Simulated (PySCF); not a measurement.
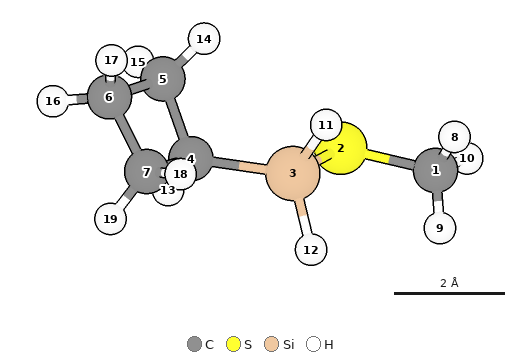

*The input geometry (ball-and-stick view, seen at a tilt; atoms are numbered from 1 in the order of the input).*

Bond lengths as drawn: C–C 1.53 to 1.54 Å, C–H 1.08 to 1.09 Å, C–S 1.82 Å, C–Si 1.88 Å, H–Si 1.46 to 1.47 Å and S–Si 2.14 Å.

**Excited-state calculation, with input and output: C$_{5}$H$_{12}$SSi**

The run: excited-state calculation of C$_{5}$H$_{12}$SSi, SMILES CS[SiH2]C1CCC1. Method and program: TDA wB97X-D/def2-SVP, vertical, gas phase, core orbitals frozen in the response (PySCF 2.14.0).

The geometry comes from this level: GFN2-xTB. It belongs to a series of runs on one base structure; here: wB97X-D/def2-SVP; 3 states, TDA; damp 0.2.

## The program's output
```
damping 0.20 in the first 6 cycles
final grid: 144176 points
cycle   1  E = -884.9755551865  dE =  8.179e-01  |g| = 3.056e-01  |ddm| = 4.356e+00
cycle   2  E = -885.0023806763  dE = -2.683e-02  |g| = 1.347e-01  |ddm| = 6.217e-01
cycle   3  E = -885.0067301302  dE = -4.349e-03  |g| = 6.463e-02  |ddm| = 2.429e-01
cycle   4  E = -885.0076322200  dE = -9.021e-04  |g| = 3.343e-02  |ddm| = 1.104e-01
cycle   5  E = -885.0078516315  dE = -2.194e-04  |g| = 1.813e-02  |ddm| = 5.374e-02
cycle   6  E = -885.0078642701  dE = -1.264e-05  |g| = 1.702e-02  |ddm| = 3.451e-02
cycle   7  E = -885.0078710633  dE = -6.793e-06  |g| = 1.626e-02  |ddm| = 3.190e-02
cycle   8  E = -885.0079385515  dE = -6.749e-05  |g| = 4.036e-04  |ddm| = 1.536e-02
cycle   9  E = -885.0079386003  dE = -4.888e-08  |g| = 8.560e-05  |ddm| = 6.689e-04
cycle  10  E = -885.0079386049  dE = -4.540e-09  |g| = 2.412e-05  |ddm| = 3.307e-04
cycle  11  E = -885.0079386051  dE = -1.814e-10  |g| = 4.033e-06  |ddm| = 3.660e-05
converged SCF energy = -885.0079386051

Static polarisability (au): isotropic 89.656, principal 73.411 81.550 114.008

Singlet excitations
state   eV       nm        f      main configurations
  1   5.9715    207.6   0.00220   H->L 0.86
  2   6.7616    183.4   0.00013   H->L+1 0.90
  3   7.6308    162.5   0.00077   H->L+3 0.59, H->L+6 0.24

Triplet excitations (Tamm-Dancoff, eV): 5.5808 6.2340
```

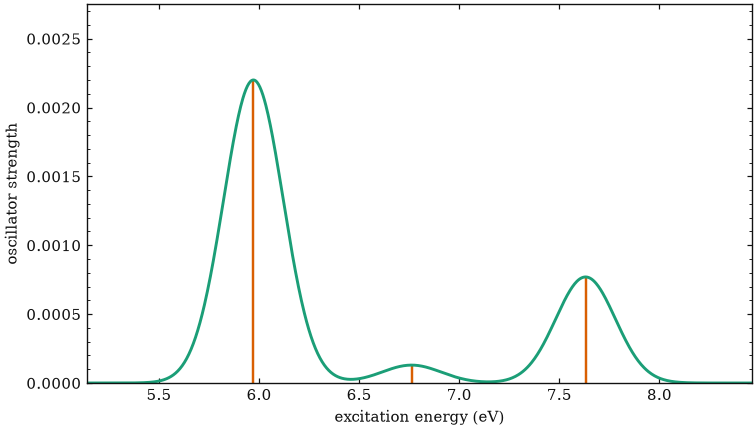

*Computed excitations as sticks (degenerate states added up, dark ones marked on the axis), with a Gaussian envelope of 0.35 eV full width at half maximum, scaled to the tallest.*

Of the 3 states the lowest lies at 5.97 eV (f = 0.002); the strongest line is at 5.97 eV, or 208 nm (f = 0.002).

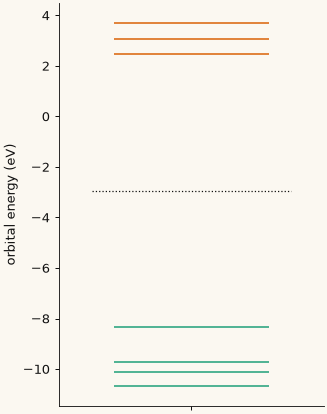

*Orbital energies near the frontier; the dotted line parts filled from empty levels, and levels within 0.02 eV of each other stand side by side.*

Highest filled −8.35 eV, lowest empty 2.47 eV, 10.82 eV apart.

The run was set up as follows.

## Input file
```
{"job": {"kind": "uv", "xc": "wB97X-D", "basis": "def2-SVP", "nstates": 3, "ntriplets": 2, "tda": true, "scf": {"damp": 0.2}}, "charge": 0, "multiplicity": 1}
C      3.783580     0.426499     0.373602
S      2.253522     1.127847    -0.313393
Si     0.912808    -0.481415     0.147101
C     -0.785378    -0.037151    -0.539739
C     -1.602109     1.037410     0.209045
C     -2.799822     0.079453     0.256613
C     -1.908433    -1.054717    -0.266108
H      3.651196     0.225447     1.431807
H      4.035326    -0.486923    -0.155924
H      4.563129     1.166899     0.230281
H      0.888373    -0.634896     1.604155
H      1.452447    -1.699686    -0.461164
H     -0.723837     0.198532    -1.603352
H     -1.208371     1.278621     1.194877
H     -1.758787     1.965826    -0.335806
H     -3.593388     0.352827    -0.436365
H     -3.235785    -0.082165     1.240709
H     -1.652098    -1.783063     0.501274
H     -2.282178    -1.590094    -1.137073
```

The first line tells a small driver script what to run in PySCF; the rest is the geometry in Å.

Launch command:
```bash
OMP_NUM_THREADS=1 python <driver script> task.json out
```

## Results in brief

- outcome: converged
- total energy: −885.007939 hartree
- HOMO: −8.35 eV
- LUMO: 2.47 eV
- dipole moment: 1.17 D
- mean polarisability: 89.66 a.u.
- lowest singlet excitation: 5.97 eV
- hardware: 1 CPU thread, shared host
- wall time: 30 s
- peak memory: 0.8 GiB

Settings chosen away from the usual ones: wB97X-D/def2-SVP; 3 states, TDA; damp 0.2.

Hardware: one thread of Intel Xeon Platinum 8259CL. The machine was shared with other jobs.
